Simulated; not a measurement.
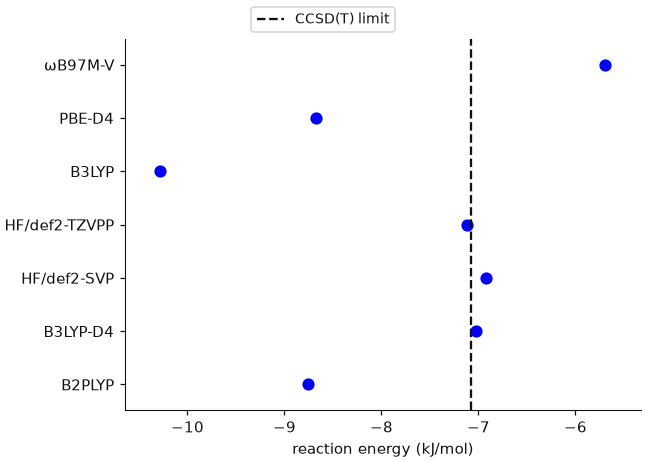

Electronic reaction energy of C₃H₁₁NSi (C[SiH2]N(C)C) + CH₇Al₂N ([CH3][AlH][NH][AlH2]) → C₂H₁₀AlNSi ([CH3][AlH][NH][SiH2]C) + C₂H₈AlN (C[N](C)[AlH2]) (SMILES in brackets) at several levels (functionals in def2-TZVPP unless a basis is named), isolated molecules at PBE0-D4 triple-zeta geometries, minima by their frequencies, no zero-point or thermal terms. The line is frozen-core CCSD(T) at the basis limit (MP2 extrapolated from triple and quadruple zeta, plus CCSD(T) less MP2 in a smaller set). B2PLYP holds a correlation term that converges slowly with the basis, so part of the distance to the limit is basis error. No dispersion term is added to B3LYP and B2PLYP. The distance of HF/def2-SVP to the limit includes basis error.

**What do zero-point energy and temperature add?**

Zero-point change 0.7 kJ/mol; at 298.15 K and 1 bar the CCSD(T) limit plus thermal terms gives an enthalpy of reaction of −6.7 and a free energy of −4.3 kJ/mol (harmonic PBE0-D4 modes, ideal gas).

**What range do the values span, the line included?**

From −10.3 kJ/mol (B3LYP) to −5.7 kJ/mol (ωB97M-V).

Note: one conformer of each flexible molecule.
